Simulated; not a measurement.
H5PSi···SiH4

```json
{"atom": "Si", "x (Å)": "-0.5466", "y (Å)": "0.1474", "z (Å)": "-0.3506"}
{"atom": "Si", "x (Å)": "-0.1080", "y (Å)": "-0.3800", "z (Å)": "3.0094"}
{"atom": "H", "x (Å)": "-0.4592", "y (Å)": "-1.0927", "z (Å)": "4.2890"}
{"atom": "H", "x (Å)": "1.1648", "y (Å)": "-0.9589", "z (Å)": "2.4588"}
{"atom": "H", "x (Å)": "0.0878", "y (Å)": "1.0817", "z (Å)": "3.3095"}
{"atom": "H", "x (Å)": "0.2147", "y (Å)": "1.0963", "z (Å)": "0.5455"}
{"atom": "H", "x (Å)": "-0.3027", "y (Å)": "0.6025", "z (Å)": "-1.7696"}
{"atom": "H", "x (Å)": "0.0216", "y (Å)": "-1.2424", "z (Å)": "-0.2093"}
{"atom": "P", "x (Å)": "-2.7315", "y (Å)": "0.1903", "z (Å)": "0.0021"}
{"atom": "H", "x (Å)": "-2.7958", "y (Å)": "-1.1119", "z (Å)": "0.6127"}
{"atom": "H", "x (Å)": "-2.6531", "y (Å)": "0.8672", "z (Å)": "1.2663"}
{"atom": "H", "x (Å)": "-1.2225", "y (Å)": "-0.5117", "z (Å)": "2.0452"}
```

Not at a stationary point (largest force 1.3 eV/Å).

All numbers below come from an electronic-structure code, RKS PBE-D4/def2-SVP.

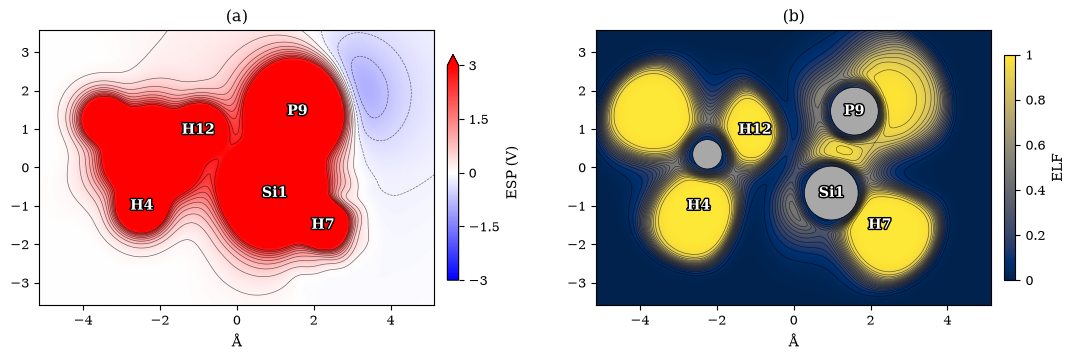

Figure 1. (a) electrostatic potential; (b) electron localisation function on the plane of atoms H7, Si1 and P9. Grey discs cover the atomic cores in the ELF map.

**What does the map show?**

- The plane passes through Si, H and P nuclei.
- Si1···H12 (2.58 Å): the ELF climbs to about 1 towards the hydrogen, whose own shell it is.
- Si–P (2.21 Å): the ELF peaks at about 0.95 between the atoms: localised, covalent bonding.
- The ELF also peaks beside P9, away from the bonds: lone-pair regions.
- Outside the dense part of the complex the potential is most negative (−0.9 V) near P9.

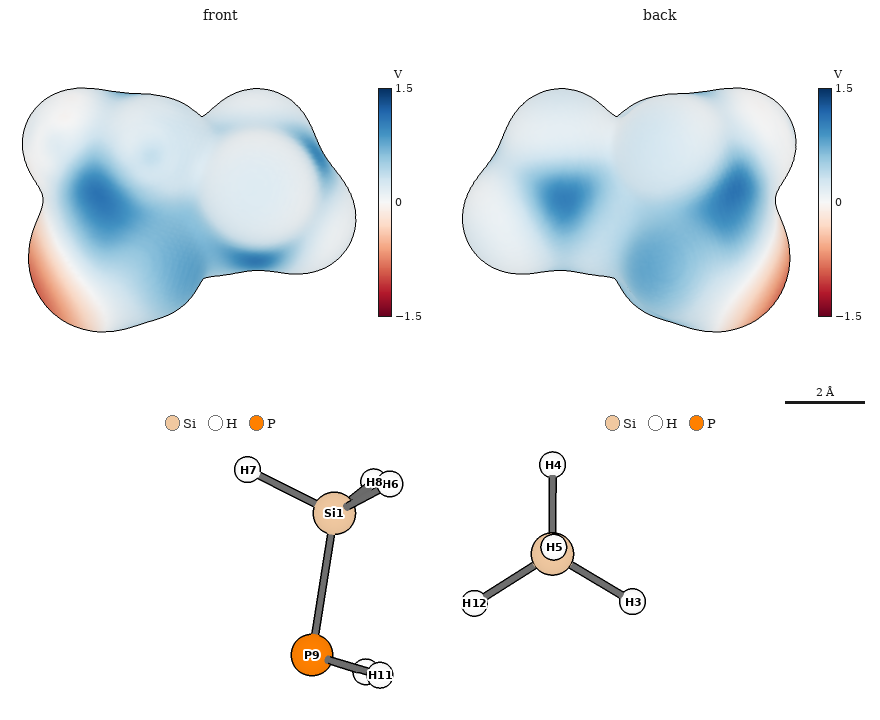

Figure 2. The molecular electrostatic potential painted on the density surface at 0.002 e/bohr³, seen from the front and from behind; the colour scale runs from red (negative) to blue (positive). The bare structure is drawn below in the same view.

**Which sites attract a positive test charge, and which a negative one?**

A positive charge is drawn to the negative regions and a negative charge to the positive ones. The most negative region (about −0.8 V) lies over P9, the most positive (about +1.1 V) over Si1 and Si2.

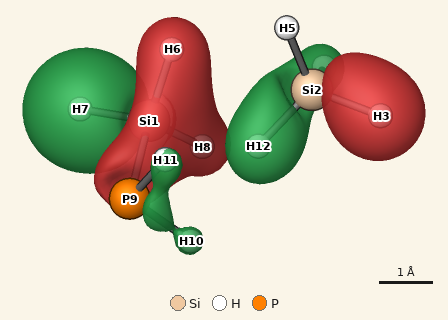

Figure 3. The HOMO−1 at ±0.1 Å⁻³ᐟ² (green and red are the two phases), seen at an oblique angle.

**What is the character of this orbital?**

It lies mainly on H7 (about 25 %), Si1 (about 25 %), Si2 (about 15 %), H3 (about 10 %) and P9 (about 5 %). Its energy is −7.88 eV.

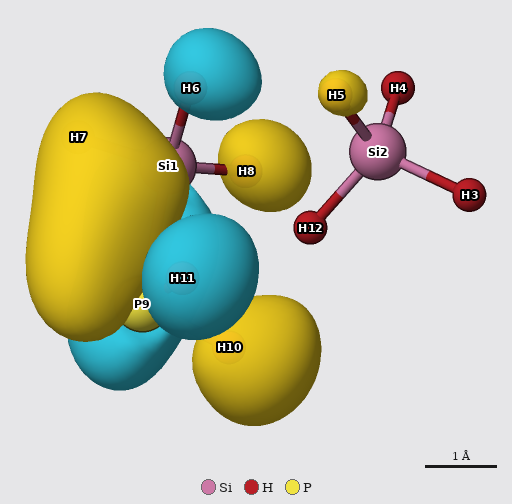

Figure 4. One frontier orbital at ±0.1 Å⁻³ᐟ² (yellow and cyan are the two phases), seen at a tilt.

**Which orbital is it: HOMO or LUMO?**

The LUMO, at −1.05 eV. It lies mainly on P9 (about 35 %), Si1 (about 25 %), H10 (about 10 %) and H11 (about 10 %).

The PBE-D4/def2-SVP relaxation behind this (12 atoms in its input) took 42 s on 2 threads of Arm Neoverse V1, with a peak memory of 0.13 GiB. Launch command: `dft run input.yaml --threads 2 --pin off --max-ram 3072MiB --backend cpu --events-out ev --progress --plain --runs-dir out`. The host was shared, so the time is rough. The program was a development build.
